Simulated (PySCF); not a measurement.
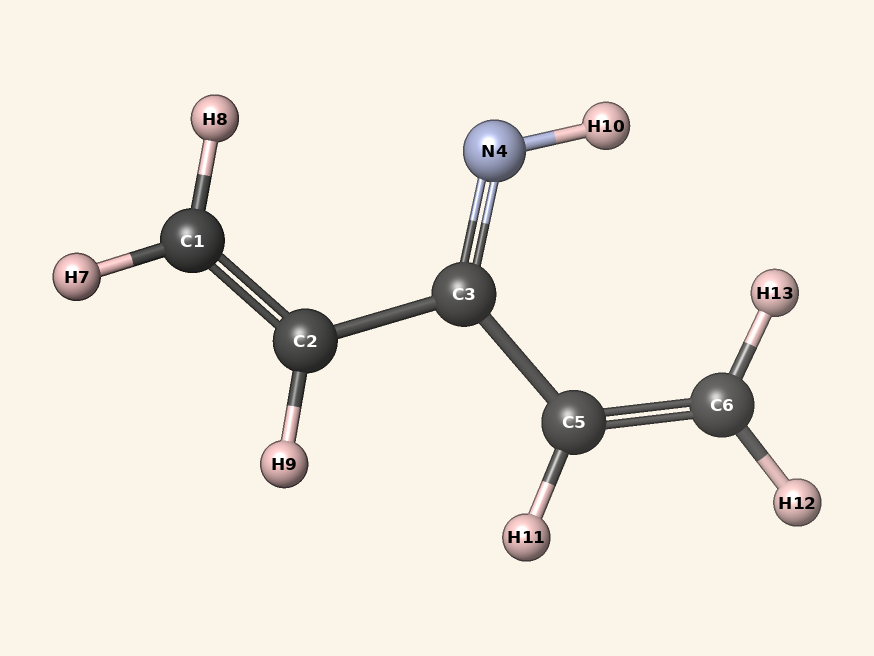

Computed geometry: GFN2-xTB optimisation. No frequency run is at hand to confirm it as a minimum. Method: B3LYP/pcJ-1 indirect spin-spin coupling, non-relativistic, gas phase (PySCF 2.14.0). Isotopes: 13C, 1H, 15N.

Give the spin–spin coupling constants of these pairs, with the number of bonds between them: C3/N4, N4/H10, N4/C5, C1/N4, N4/H9.

```json
{"pair": "C3, N4", "bonds apart": "1", "J (Hz)": "−7.2"}
{"pair": "N4, H10", "bonds apart": "1", "J (Hz)": "−54.5"}
{"pair": "N4, C5", "bonds apart": "2", "J (Hz)": "3.5"}
{"pair": "C1, N4", "bonds apart": "3", "J (Hz)": "−7.9"}
{"pair": "N4, H9", "bonds apart": "3", "J (Hz)": "−4.1"}
```

Time and hardware: the B3LYP/pcJ-1 indirect spin-spin coupling run behind this (13 atoms in its input) needed 38 s of wall time on one thread (processor not recorded).
